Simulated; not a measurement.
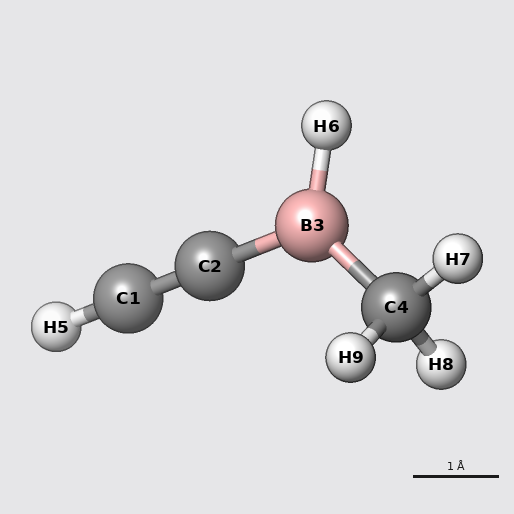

(Drawn from a calculation with the program.)

Atoms carry their numbers in the input. Geometry: moved along internal coordinates away from the minimum.

Estimate the angles C2–C1–H5, C1–C2–B3, C2–B3–C4, C2–B3–H6, C4–B3–H6, B3–C4–H7, B3–C4–H8, B3–C4–H9.

```csv
angle,degrees
C2–C1–H5,179.8
C1–C2–B3,180.0
C2–B3–C4,122.9
C2–B3–H6,117.5
C4–B3–H6,119.6
B3–C4–H7,109.6
B3–C4–H8,115.3
B3–C4–H9,108.9
```

Timing: the run behind this (9 atoms in its input) took 1.1 s on 4 threads (processor not recorded). The program was a development build.
